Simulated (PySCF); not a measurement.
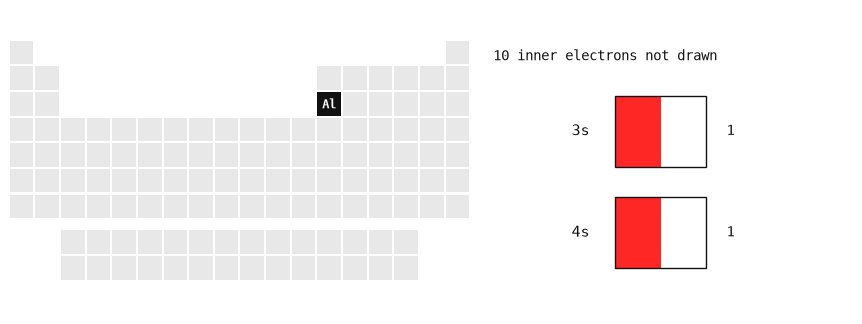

*Left, the place of aluminium in the periodic table; right, the outer shells of the nominal configuration: a box for each of the 2l + 1 orbitals, shaded by the share of the shell that is filled, with the electron count at the right.*

## Run report: Al⁺, atomic calculation

Al⁺, configuration 1s2 2s2 2p6 3s1 4s1, multiplicity 3. Computed at this level: unrestricted PBE0, ANO-RCC-VTZP, spin-free X2C-1e, Gaussian nucleus (PySCF).

**Input file**
```python
from pyscf import gto, scf, dft, mp, cc
import basis_set_exchange as bse
mol = gto.M(atom="Al 0 0 0", charge=1, spin=2, symmetry="D2h",
            basis=gto.basis.parse(bse.get_basis("ANO-RCC-VTZP", elements=["Al"], fmt="nwchem")),
            nucmod="G")
mf = dft.UKS(mol, xc="PBE0").sfx2c1e()
mf.irrep_nelec = {'Ag': (4, 2), 'B1u': (1, 1), 'B2u': (1, 1), 'B3u': (1, 1)}
mf.kernel()
```

The script is an equivalent of what the driver set up; the driver started from orbitals of its own, so the log can be shorter than this script's would be, and it computed the properties (radii, ⟨L²⟩, response) afterwards. It held the occupations shell by shell, which the script's counts by irreducible representation don't always enforce.

**Output (extracts)**
```
damping factor = 0
level_shift factor = 0
DIIS = <class 'pyscf.scf.diis.CDIIS'>
diis_start_cycle = 1
diis_space = 10
diis_damp = 0
SCF conv_tol = 1e-09
SCF conv_tol_grad = None
number electrons alpha = 7  beta = 5
XC functionals = PBE0
    C. Adamo and V. Barone.,  J. Chem. Phys. 110, 6158 (1999)
    M. Ernzerhof and G. E. Scuseria.,  J. Chem. Phys. 110, 5029 (1999)
cycle= 1 E= -242.02109463403  delta_E= -0.00217  |g|= 0.00755  |ddm|= 0.0301
cycle= 2 E= -242.021100269686  delta_E= -5.64e-06  |g|= 0.00327  |ddm|= 0.00178
cycle= 3 E= -242.021101423517  delta_E= -1.15e-06  |g|= 0.000236  |ddm|= 0.000587
cycle= 4 E= -242.021101429559  delta_E= -6.04e-09  |g|= 1.68e-06  |ddm|= 3.9e-05
cycle= 5 E= -242.021101429559  delta_E= -5.68e-13  |g|= 1.37e-07  |ddm|= 3.98e-07
converged SCF energy = -242.021101429559  <S^2> = 2.0000404  2S+1 = 3.0000269
```

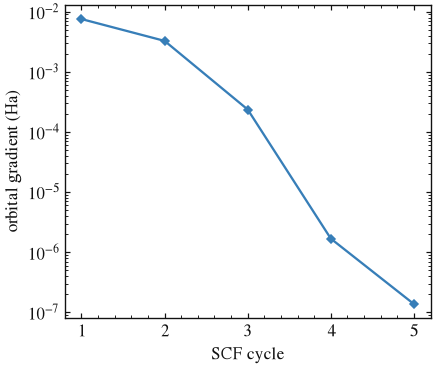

*Convergence: orbital gradient against the SCF cycle.*

The residual falls at every step. It goes from 0.0076 to 1.4×10⁻⁷ in 5 steps.

**Results in brief**

- outcome: converged
- total energy: −242.021101 hartree
- ⟨S²⟩: 2.000
- SCF iterations: 5
- hardware: 1 CPU thread, shared host

**Notes**

The driver held the occupations shell by shell, and empty p levels lie below the filled 4s. This is not the ground configuration of the species.
